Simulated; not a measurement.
# C_N (+1) in a 54-atom cell of GaN (F-43m)

Aim: the structure, spin and electronic states of C_N in GaN (F-43m) with charge +1. The model is a cell of 54 host atoms with 1 N taken out and 1 C put in.

Main program and level: unnamed code; plane-wave PAW DFT, r2SCAN; relaxation of all atoms of a supercell at fixed charge in a uniform background; PAW set soft_1.

## (1) The starting structure

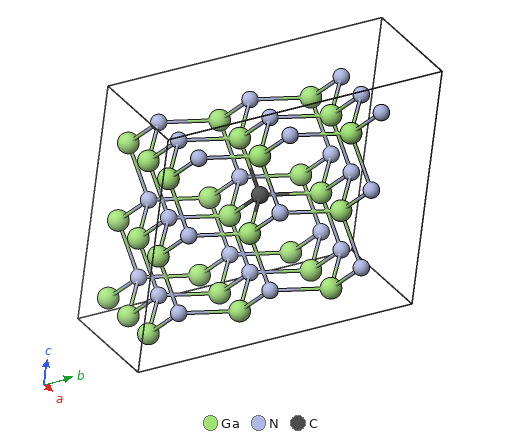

Start, viewed slightly off an axis; gallium green, nitrogen light blue, carbon dark grey.

The cell holds 54 atoms: 27 Ga, 26 N and 1 C. Cell: a = 9.542 Å, b = 9.542 Å, c = 9.542 Å, α = 60.0°, β = 60.0°, γ = 60.0°. It derives from GaN (space group F-43m). Nearest the centre at fractional (0.417, 0.417, 0.417): C28 at 0.00 Å, Ga45 at 1.95 Å, Ga33 at 1.95 Å, Ga29 at 1.95 Å, Ga27 at 1.95 Å, N46 at 3.18 Å, N34 at 3.18 Å, N44 at 3.18 Å. The cell carries charge +1.

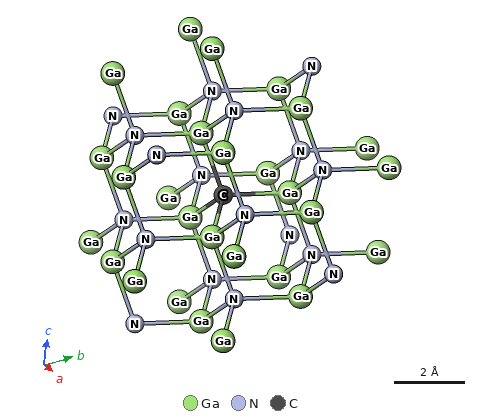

The atoms within 5 Å of the centre.

Structure file:

```xyz
54
Lattice="0.0000 6.7473 6.7473 6.7473 0.0000 6.7473 6.7473 6.7473 0.0000" Properties=species:S:1:pos:R:3 pbc="T T T"
Ga    0.0000    0.0000    0.0000
N     1.1245    1.1245    1.1245
Ga    2.2491    2.2491    0.0000
N     3.3736    3.3736    1.1245
Ga    4.4982    4.4982    0.0000
N     5.6227    5.6227    1.1245
Ga    2.2491    0.0000    2.2491
N     3.3736    1.1245    3.3736
Ga    4.4982    2.2491    2.2491
N     5.6227    3.3736    3.3736
Ga    6.7473    4.4982    2.2491
N     7.8718    5.6227    3.3736
Ga    4.4982    0.0000    4.4982
N     5.6227    1.1245    5.6227
Ga    6.7473    2.2491    4.4982
N     7.8718    3.3736    5.6227
Ga    8.9964    4.4982    4.4982
N    10.1209    5.6227    5.6227
Ga    0.0000    2.2491    2.2491
N     1.1245    3.3736    3.3736
Ga    2.2491    4.4982    2.2491
N     3.3736    5.6227    3.3736
Ga    4.4982    6.7473    2.2491
N     5.6227    7.8718    3.3736
Ga    2.2491    2.2491    4.4982
N     3.3736    3.3736    5.6227
Ga    4.4982    4.4982    4.4982
C     5.6227    5.6227    5.6227
Ga    6.7473    6.7473    4.4982
N     7.8718    7.8718    5.6227
Ga    4.4982    2.2491    6.7473
N     5.6227    3.3736    7.8718
Ga    6.7473    4.4982    6.7473
N     7.8718    5.6227    7.8718
Ga    8.9964    6.7473    6.7473
N    10.1209    7.8718    7.8718
Ga    0.0000    4.4982    4.4982
N     1.1245    5.6227    5.6227
Ga    2.2491    6.7473    4.4982
N     3.3736    7.8718    5.6227
Ga    4.4982    8.9964    4.4982
N     5.6227   10.1209    5.6227
Ga    2.2491    4.4982    6.7473
N     3.3736    5.6227    7.8718
Ga    4.4982    6.7473    6.7473
N     5.6227    7.8718    7.8718
Ga    6.7473    8.9964    6.7473
N     7.8718   10.1209    7.8718
Ga    4.4982    4.4982    8.9964
N     5.6227    5.6227   10.1209
Ga    6.7473    6.7473    8.9964
N     7.8718    7.8718   10.1209
Ga    8.9964    8.9964    8.9964
N    10.1209   10.1209   10.1209
```

Screening for the image-charge correction: ε∞ = 6.00, ε0 = 10.56, computed on the host (DFPT, PBEsol, on the r2SCAN cell), and a cell off the functional's own equilibrium shifts the ionic part.

The cell's shortest repeat is 9.5 Å.

## (2) Geometry, r2SCAN

Each atom starts 0.05 Å or so off its site in a random direction: a symmetric start keeps its symmetry, and would miss off-centre moves and Jahn–Teller distortions. Forces are taken on a 2×2×2 shifted mesh. The cell holds 1 electron fewer than the neutral one, with a uniform background that keeps it neutral on the whole.

qp1.relax/input.yaml

```yaml
crystal:
  lattice:
    - [0.0, 2.24909694, 2.24909694]
    - [2.24909694, 0.0, 2.24909694]
    - [2.24909694, 2.24909694, 0.0]
  atoms:
    - { symbol: Ga, position: [0.0, 0.0, 0.0] }
    - { symbol: "N", position: [0.25, 0.25, 0.25] }
  supercell: [3, 3, 3]
  defects: [{ substitution: { at: 27, symbol: C } }]
total_charge: 1
basis:
  ecutwfc: 500
  xc_grid: 2
hamiltonian:
  xc: r2scan
  pseudopotentials: { kind: paw, paw: { folder: soft_1 } }
kpoints:
  mp_grid: { grid: [2, 2, 2], shift: [0.5, 0.5, 0.5] }
scf:
  occupations: { method: fixed }
  max_iter: 100
output:
  forces: true
  charged_corrections:
    epsilon: 6.0
    static_epsilon: 10.56
    defect_position: [0.416667, 0.416667, 0.416667]
relax:
  f_tol: 0.02
  max_steps: 60
  random_displacement: { amplitude: 0.05, seed: 6413 }
checkpoint:
  write: "../qp1.relax.run"
  compress: false
  write_wavefunctions: false
  write_every: 100000
```

Launch:

```
$ dft run input.yaml --threads 8 --pin off --max-ram 18841MiB --backend cpu --events-out ev --progress --plain --runs-dir out
```

Numbers of over 12 decimals in the logs are rounded to 6 here.

Output:

```text
[... repeated set-up lines and file paths are left out, and long positions are rounded to six places ...]
Engine: dft, aarch64-unknown-linux-gnu
Pseudopotentials: kind: paw
Pseudopotential: Ga, paw, valence charge 13, recommended cutoff 500 eV (meta_gga), soft_1/Ga.paw
Pseudopotential: N, paw, valence charge 5, recommended cutoff 500 eV (meta_gga), soft_1/N.paw
Pseudopotential: C, paw, valence charge 4, recommended cutoff 500 eV (meta_gga), soft_1/C.paw
Functional definition: r2SCAN
  parameter k0 = 0.174
  parameter k1 = 0.065
  parameter a1 = 4.9479
  exchange = r2scan_x(k0 = k0, k1 = k1, a1 = a1)
  correlation = r2scan_c
Crystal: 54 atoms, lattice volume = 614.353 Å³
Basis set: ecut = 500 eV, 15593 PW (Γ), exchange–correlation on 144×144×144 points (8 copies of the dense FFT grid, shifted against one another)
Bands: 296, of which v1, the nominal top of the filled ones, is band 242 counted from 1 (241 counted from 0)
Symmetry: 1 space group operations
k-points: 4 of 8 (time reversal used)
Non-local potential: Ga, projectors of the file, l = 0: 2, l = 1: 2, l = 2: 3, l = 3: 1
Non-local potential: N, projectors of the file, l = 0: 2, l = 1: 2, l = 2: 1
Non-local potential: C, projectors of the file, l = 0: 2, l = 1: 2, l = 2: 1
PAW form: soft (Blöchl's): semilocal exchange-correlation on the pseudo side does not see the compensation charge
PAW frozen core: Ga, regenerated for the run's functional (the file was generated under x = pbe(κ = 0.804, μ = 0.219515), c = pbe(β = 0.066725))
PAW frozen core: N, regenerated for the run's functional (the file was generated under x = pbe(κ = 0.804, μ = 0.219515), c = pbe(β = 0.066725))
PAW frozen core: C, regenerated for the run's functional (the file was generated under x = pbe(κ = 0.804, μ = 0.219515), c = pbe(β = 0.066725))
PAW one-centre angular grid: Ga, 590 points (default); XC on 160 Gauss nodes
PAW one-centre angular grid: N, 302 points (default); XC on 160 Gauss nodes
PAW one-centre angular grid: C, 302 points (default); XC on 219 of its mesh's 2255 points in the sphere
Initial density: superposition of atomic densities (chi_scale 0.1, normalization cell, long waves kept (reshape's long-wave potential 0.16 eV rms))
Initial wavefunctions: pseudopotential atomic-orbital guess
Functional: x = r2scan, c = r2scan; τ floored in thin density (d = 2e-4 eV/Å³)
SCF iter   1: F=—  HF=-112648.927692 eV  |F-HF|=—  |Δ(HF+E_count)|=         —  Δρ=1.20e-1  dr2=7.36e1  dr2_τ=7.36e0  ethr=3.10e-3  ⟨swp⟩=4.0  Hψ=3116  notcnv=0  defer=194
preconditioner: auto → Resta (q_TF=auto, 2.622 Å⁻¹)  ε∞=4.4  [insulator: Δε(μ)=0.029 eV  Ē_g=17.954 eV  n_scr=168 (ndim 8)  ℏωp=33.0 eV  f_vac=0.000  ε∞_Penn≈4.4]
SCF iter   2: F=—  HF=-112632.857490 eV  |F-HF|=—  |Δ(HF+E_count)|=    1.61e1  Δρ=5.31e-2  dr2=1.01e1  dr2_τ=9.97e-1  ethr=3.10e-3  ⟨swp⟩=3.0  Hψ=2282  notcnv=0  defer=205
SCF iter   3: F=—  HF=-112633.574578 eV  |F-HF|=—  |Δ(HF+E_count)|=   7.17e-1  Δρ=2.11e-2  dr2=3.09e0  dr2_τ=2.27e-1  ethr=2.09e-3  ⟨swp⟩=2.0  Hψ=1145  notcnv=0  defer=205
SCF iter   4: F=—  HF=-112633.554719 eV  |F-HF|=—  |Δ(HF+E_count)|=   1.99e-2  Δρ=1.19e-2  dr2=1.79e0  dr2_τ=1.35e-1  ethr=6.39e-4  ⟨swp⟩=3.0  Hψ=1596  notcnv=0  defer=208
SCF iter   5: F=—  HF=-112633.343053 eV  |F-HF|=—  |Δ(HF+E_count)|=   2.12e-1  Δρ=3.82e-3  dr2=6.82e-2  dr2_τ=3.89e-3  ethr=3.70e-4  ⟨swp⟩=2.0  Hψ=1307  notcnv=0  defer=208
SCF iter   6: F=—  HF=-112633.372505 eV  |F-HF|=—  |Δ(HF+E_count)|=   2.95e-2  Δρ=2.47e-3  dr2=4.13e-2  dr2_τ=4.50e-3  ethr=1.41e-5  ⟨swp⟩=3.0  Hψ=1965  notcnv=0  defer=208
SCF iter   7: F=—  HF=-112633.370067 eV  |F-HF|=—  |Δ(HF+E_count)|=   2.44e-3  Δρ=1.11e-3  dr2=1.33e-2  dr2_τ=7.52e-4  ethr=8.54e-6  ⟨swp⟩=2.5  Hψ=1877  notcnv=0  defer=208
SCF iter   8: F=—  HF=-112633.368715 eV  |F-HF|=—  |Δ(HF+E_count)|=   1.35e-3  Δρ=3.70e-4  dr2=1.57e-3  dr2_τ=7.39e-5  ethr=2.75e-6  ⟨swp⟩=2.0  Hψ=1375  notcnv=0  defer=208
SCF iter   9: F=—  HF=-112633.368665 eV  |F-HF|=—  |Δ(HF+E_count)|=   5.05e-5  Δρ=1.02e-4  dr2=5.03e-5  dr2_τ=3.98e-6  ethr=3.24e-7  ⟨swp⟩=2.0  Hψ=1215  notcnv=0  defer=198
SCF iter  10: F=—  HF=-112633.368717 eV  |F-HF|=—  |Δ(HF+E_count)|=   5.23e-5  Δρ=5.77e-5  dr2=2.40e-5  dr2_τ=2.79e-6  ethr=2.07e-9  ⟨swp⟩=4.0  Hψ=4035  notcnv=0
SCF iter  11: F=-112633.368712 eV  HF=-112633.368717 eV  |F-HF|=4.99e-6  |Δ(HF+E_count)|=   4.27e-7  Δρ=2.82e-5  dr2=6.60e-6  dr2_τ=6.21e-7  ethr=2.07e-9  ⟨swp⟩=2.0  Hψ=3992  notcnv=0
SCF 1 converged in 11 iterations: F = -112633.368712 eV  dr2 = 6.60e-6
  greatest PAW one-centre occupation: 0.994 electrons in one spin orbital (limit 2), on the Ga atom at site 16 (counted from 0), in its partial waves of l = 2
relax step   1: F+E_penalty+E_count = -112633.36871226 eV  Δ(F+E_penalty+E_count) = +0.000e0 eV  max|allowed force component| = 1.552e0 eV/Å  Δτ_max = 0.0000 Å  (11 SCF iters, dr2 threshold 1.00e-5 eV, accepted)
[... the SCF cycles and remarks between the steps are left out from here to the last step ...]
relax step   2: F+E_penalty+E_count = -112634.26699198 eV  Δ(F+E_penalty+E_count) = -8.983e-1 eV  max|allowed force component| = 9.238e-1 eV/Å  Δτ_max = 0.0514 Å  (7 SCF iters, dr2 threshold 1.00e-4 eV, accepted)
relax step   3: F+E_penalty+E_count = -112634.21660076 eV  Δ(F+E_penalty+E_count) = +5.039e-2 eV  max|allowed force component| = 2.359e0 eV/Å  Δτ_max = 0.2000 Å  (7 SCF iters, dr2 threshold 5.33e-5 eV, rejected (line search))
relax step   4: F+E_penalty+E_count = -112634.58246997 eV  Δ(F+E_penalty+E_count) = -3.155e-1 eV  max|allowed force component| = 1.991e-1 eV/Å  Δτ_max = 0.0455 Å  (10 SCF iters, accepted)
relax step   5: F+E_penalty+E_count = -112634.58765567 eV  Δ(F+E_penalty+E_count) = -5.186e-3 eV  max|allowed force component| = 1.515e-1 eV/Å  Δτ_max = 0.0457 Å  (9 SCF iters, dr2 threshold 2.48e-6 eV, accepted)
relax step   6: F+E_penalty+E_count = -112634.59093675 eV  Δ(F+E_penalty+E_count) = -3.281e-3 eV  max|allowed force component| = 4.496e-2 eV/Å  Δτ_max = 0.0118 Å  (47 SCF iters, dr2 threshold 1.43e-6 eV, accepted)
relax step   7: F+E_penalty+E_count = -112634.59132753 eV  Δ(F+E_penalty+E_count) = -3.908e-4 eV  max|allowed force component| = 4.518e-2 eV/Å  Δτ_max = 0.0086 Å  (8 SCF iters, accepted)
relax step   8: F+E_penalty+E_count = -112634.59168453 eV  Δ(F+E_penalty+E_count) = -3.570e-4 eV  max|allowed force component| = 1.485e-2 eV/Å  Δτ_max = 0.0043 Å  (8 SCF iters, accepted)
relax step   9: F+E_penalty+E_count = -112634.59171519 eV  Δ(F+E_penalty+E_count) = -3.065e-5 eV  max|allowed force component| = 4.252e-3 eV/Å  Δτ_max = 0.0010 Å  (6 SCF iters, accepted)
SCF iter   1: F=—  HF=-112634.591717 eV  |F-HF|=—  |Δ(HF+E_count)|=         —  Δρ=4.26e-5  dr2=6.13e-6  dr2_τ=5.69e-6  ethr=9.65e-9  ⟨swp⟩=2.0  Hψ=2292  notcnv=0  defer=198
SCF iter   2: F=—  HF=-112634.591719 eV  |F-HF|=—  |Δ(HF+E_count)|=   2.66e-6  Δρ=2.45e-5  dr2=2.25e-6  dr2_τ=1.15e-7  ethr=1.27e-9  ⟨swp⟩=2.0  Hψ=1616  notcnv=0  defer=198
SCF iter   3: F=—  HF=-112634.591719 eV  |F-HF|=—  |Δ(HF+E_count)|=   1.93e-7  Δρ=3.24e-5  dr2=6.28e-6  dr2_τ=3.25e-7  ethr=4.65e-10  ⟨swp⟩=2.0  Hψ=1607  notcnv=0  defer=198  recentre
SCF iter   4: F=—  HF=-112634.591719 eV  |F-HF|=—  |Δ(HF+E_count)|=   3.05e-7  Δρ=4.72e-6  dr2=1.06e-7  dr2_τ=7.34e-9  ethr=4.65e-10  ⟨swp⟩=2.0  Hψ=1152  notcnv=0  defer=198
SCF iter   5: F=-112634.591719 eV  HF=-112634.591719 eV  |F-HF|=3.93e-9  |Δ(HF+E_count)|=   2.74e-8  Δρ=1.63e-6  dr2=2.20e-8  dr2_τ=1.78e-9  ethr=2.07e-11  ⟨swp⟩=3.0  Hψ=3135  notcnv=0
SCF 10 converged in 5 iterations: F = -112634.591719 eV  dr2 = 2.20e-8
relax step  10: F+E_penalty+E_count = -112634.59171917 eV  Δ(F+E_penalty+E_count) = -3.982e-6 eV  max|allowed force component| = 9.209e-4 eV/Å  Δτ_max = 0.0003 Å  (5 SCF iters, accepted)
NSCF: frozen V_eff on 4 k-points
the band table was solved once a step of the walk had ended and its energy, with any forces and stress, was formed, with the checks that follow a solve (4630 applications of the Hamiltonian). They found nothing against the state; [...]
iter 1 solved again at ethr=4.51e-12 eV; its pass at ethr=3.10e-3 eV (dr2=2.18e-8 eV) is discarded
SCF iter   1: F=—  HF=-112634.591719 eV  |F-HF|=—  |Δ(HF+E_count)|=         —  Δρ=1.63e-6  dr2=2.20e-8  dr2_τ=1.78e-9  ethr=4.51e-12  ⟨swp⟩=1.0  Hψ=3296  notcnv=0
SCF iter   2: F=-112634.591719 eV  HF=-112634.591719 eV  |F-HF|=1.89e-9  |Δ(HF+E_count)|=   3.62e-9  Δρ=1.03e-6  dr2=8.87e-9  dr2_τ=4.43e-10  ethr=4.51e-12  ⟨swp⟩=3.0  Hψ=2492  notcnv=0
SCF 11 converged in 2 iterations: F = -112634.591719 eV  dr2 = 8.87e-9
NSCF: frozen V_eff on 4 k-points
the band table was solved once a step of the walk had ended and its energy, with any forces and stress, was formed, with the checks that follow a solve (3585 applications of the Hamiltonian). They found nothing against the state; [...]
SCF converged after 2 iterations
Free energy (F): -112634.591719 eV
Harris-Foulkes:  -112634.591719 eV  (|F-HF|=1.89e-9)
Internal energy: -112634.591719 eV  (E = F + TS)
E sigma→0 (E₀):  -112634.591719 eV
Fermi energy:    9.540642 eV
--- Per-component energies (eV) ---
  E_band       = -420.498194
  E_kinetic    = 6432.886945
  E_local      = -38084.123264  (includes V_loc(G=0)·N_el)
  E_nonlocal   = -1447.108287
  E_hartree    = 24199.589601
  E_xc         = -3105.105338
  E_vxc        = -3746.383925  (∫ρ·V_xc dr)
  E_paw        = -57780.834248  (= ΣΔE_a)
  E_vpaw       = -12179.107674  (= ΣTr[D̂ρ^β])
  E_aug_tail   = 0.000468  (compensation charges beyond the density's cutoff)
  E_vtau       = 204.159173  (kinetic-family band-sum trace: ∫τ·v_τ [+ j·A + Jᵃ·Aᵃ] dr)
  E_ewald      = -42831.471374
  E_core_change = -18.426223  (= ΣΔE_core)
  E_smearing   = -0.000000  (= −TS)
  E_closure    = -0.000000  (closes the sum)
  E_deformation_potential = 18.107673  (in the stress; not in F)
  Σ components = -112634.591719   (vs F -112634.591719, Δ=0.00e0)
--- Forces (eV/Å), atoms counted from 1 ---
  atom   1  Ga    -0.00008996    -0.00003948    -0.00008145
  atom   2  N      0.00033912    -0.00013289    -0.00024729
  [... 24 atoms left out ...]
  atom  27  Ga    -0.00030072     0.00000080     0.00036095
  atom  28  C     -0.00028548    -0.00040298     0.00023174
  atom  29  Ga    -0.00017197     0.00097946    -0.00018280
  atom  30  N     -0.00003237     0.00000722    -0.00016961
  [... 2 atoms left out ...]
  atom  33  Ga    -0.00048030    -0.00033341     0.00026924
  atom  34  N     -0.00008589     0.00007012     0.00021397
  [... 5 atoms left out ...]
  atom  40  N     -0.00003156    -0.00040194     0.00027926
  [... 3 atoms left out ...]
  atom  44  N      0.00026875    -0.00033834    -0.00020464
  atom  45  Ga    -0.00038592     0.00025378    -0.00025057
  atom  46  N      0.00021523    -0.00036580     0.00003298
  [... 8 atoms left out ...]
  max |Σ_I F_I| component: 4.96e-3 eV/Å
--- Charged-cell corrections in eV (Makov–Payne, q = +1.000 e, ε = 10.560) ---
  F (periodic)     = -112634.591719  (uncorrected; the corrections below are reported, never added to it)
  E_corr1          = +0.231646  (monopole, q²α_M/2εL)
  F Makov-Payne    = -112634.360073  (F + E_corr1; no measured alignment; for a localised charge, not one spread in a band: unchecked)
  no potential alignment in this run, which stands beside a crystal: run the host's input off dft write-host-input, and read the two finished runs by dft place-levels (neither reads a slab, a wire or a sheet, whose cell leaves a vacuum)
--- Band table (eV) ---
  k-point 0: bands = ["-7.2726", "-6.8072", "-6.6251", "-6.6218", [... 288 left out ...] "18.7584", "18.7623", "18.9524", "19.1093"]
  k-point 1: bands = ["-7.0920", "-6.9304", "-6.7816", "-6.6977", [... 288 left out ...] "18.4840", "18.5576", "18.5742", "19.1699"]
  [... further k-points left out ...]
--- Relaxed structure (10 steps of the walk, 9 accepted, 0 SCFs on fresh bases) ---
  F+E_penalty+E_count = -112634.59171917 eV   max|allowed force component| = 9.209e-4 eV/Å
  atoms:
    - { symbol: Ga, position: [0.000407, -0.000179, -0.000679] }
    - { symbol: N, position: [0.084107, 0.083236, 0.082327] }
    [... 24 atoms left out ...]
    - { symbol: Ga, position: [0.333323, 0.332769, 0.332286] }
    - { symbol: C, position: [0.417274, 0.415688, 0.413448] }
    - { symbol: Ga, position: [0.333583, 0.334300, 0.670292] }
    - { symbol: N, position: [0.417700, 0.417242, 0.750688] }
    [... 2 atoms left out ...]
    - { symbol: Ga, position: [0.332546, 0.670260, 0.334753] }
    - { symbol: N, position: [0.417431, 0.751526, 0.416623] }
    [... 5 atoms left out ...]
    - { symbol: N, position: [0.751791, 0.081820, 0.416509] }
    [... 3 atoms left out ...]
    - { symbol: N, position: [0.751243, 0.416885, 0.081977] }
    - { symbol: Ga, position: [0.670579, 0.332542, 0.334028] }
    - { symbol: N, position: [0.752311, 0.416783, 0.416434] }
    [... 8 atoms left out ...]
```

Elapsed: 5.7 min, on 8 threads of Arm Neoverse V2, shared host; peak memory 4.8 GiB.

Relaxation path:

| step | energy less that of the first step (eV) | largest force component (eV/Å) |
| --- | --- | --- |
| 1 | 0.0000 | 1.5522 |
| 2 | -0.8983 | 0.9238 |
| 3 | -0.8479 | 2.3588 |
| 4 | -1.2138 | 0.1991 |
| 5 | -1.2189 | 0.1515 |
| 6 | -1.2222 | 0.0450 |
| 7 | -1.2226 | 0.0452 |
| 8 | -1.2230 | 0.0149 |
| 9 | -1.2230 | 0.0043 |
| 10 | -1.2230 | 0.0009 |

Relaxation step 3 was tried and not accepted.

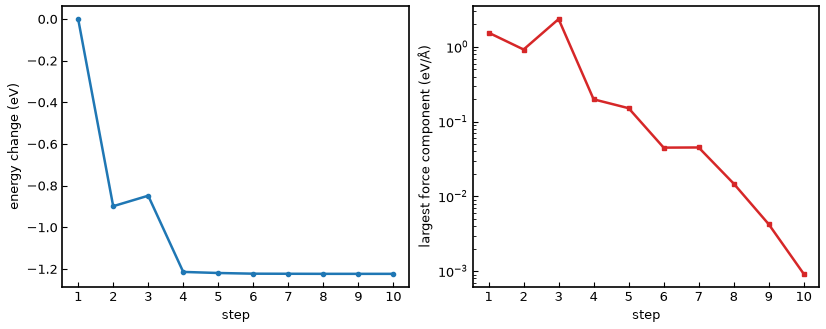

Energy and largest force along the relaxation.

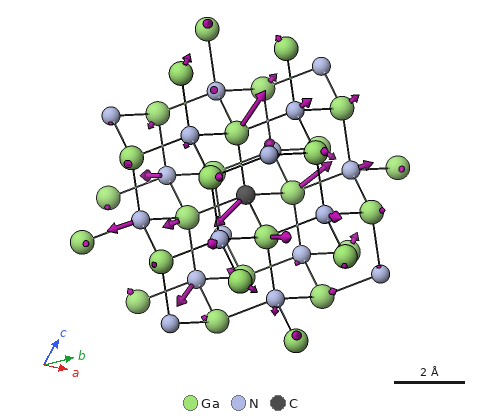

Displacements in the relaxation from the typed sites near the centre, exaggerated, the mean shift taken out; the longest in the cell stands for 0.04 Å.

The atoms that moved most (Å, from the sites as typed, ahead of the random displacement, the mean shift of all atoms taken out):

| atom | dx | dy | dz | length |
| --- | --- | --- | --- | --- |
| Ga29 | 0.032 | 0.023 | 0.002 | 0.040 |
| Ga33 | 0.035 | 0.002 | 0.013 | 0.037 |
| C28 | -0.027 | -0.020 | -0.008 | 0.035 |
| Ga45 | 0.000 | 0.028 | 0.015 | 0.032 |
| N26 | -0.019 | -0.018 | -0.002 | 0.027 |
| N22 | -0.019 | -0.004 | -0.016 | 0.025 |
| N10 | -0.005 | -0.017 | -0.016 | 0.024 |
| Ga27 | -0.010 | -0.010 | -0.010 | 0.017 |

The largest force component ends at 0.0009 eV/Å, within the tolerance of 0.02 eV/Å. The energy fell by 1.22 eV, counted from the randomly displaced start.

Neighbours of C28 at the end:

| atom | distance (Å) |
| --- | --- |
| Ga27 | 1.932 |
| Ga45 | 1.974 |
| Ga33 | 1.984 |
| Ga29 | 2.002 |
| N26 | 3.173 |
| N32 | 3.174 |
| N44 | 3.175 |
| N22 | 3.180 |
| N10 | 3.184 |
| N24 | 3.188 |
| N40 | 3.189 |
| N12 | 3.197 |
| N16 | 3.197 |
| N46 | 3.217 |
| N34 | 3.221 |
| N30 | 3.227 |

## (3) What came out

| Quantity | Value |
| --- | --- |
| charge | +1 |
| total moment | none, the run has no spin polarisation |
| energy over the lowest state of this charge, uncorrected | 0.11 eV |
| energy gained in the first finished relaxation of this state as set up | 1.22 eV, from the randomly displaced start |
| largest displacement from the ideal sites | 0.04 Å |
| neighbours of C28 | Ga 1.93, Ga 1.97, Ga 1.98, Ga 2.00, N 3.17, N 3.17, N 3.17, N 3.18, N 3.18, N 3.19, N 3.19, N 3.20, N 3.20, N 3.22 Å |
| move of C28 off its site | 0.03 Å |

What this shows: At charge +1 the cell relaxes by 1.22 eV from its start (a figure that depends in part on that start) in its first finished relaxation; after the last one (r2SCAN) atoms stand up to 0.04 Å from the ideal sites. Another run of this charge, with another spin or start, lies 0.11 eV lower under r2SCAN at a 2×2×2 shifted mesh, a margin that sampling or further relaxation can turn. The energy fell by 1.223 eV from the randomly displaced start; against the sites as typed, Ga29 ends farthest off, by 0.04 Å, once the mean shift is taken out. The character of the states at the filling edge was not obtained, because no run with that analysis finished for this charge. What this leaves open: r2SCAN makes the gap too small and tends to spread out bound carriers.

[Logs are printed without paths, hosts, clocks, repeated set-up lines and the standing remarks that a program may print on its own settings, such as how far it seeks lower states.]

[Hosts, paths, dates, database ids (printed as entryN), source tags and the programs' standing remarks are cut or masked in the printed files.]

[A defect's name tells the site on which it was built; relaxed atoms can leave that site.]

[For some hosts the program warned that the k-mesh of the response run may be too coarse for force constants and the static dielectric constant; such warnings are not shown here.]
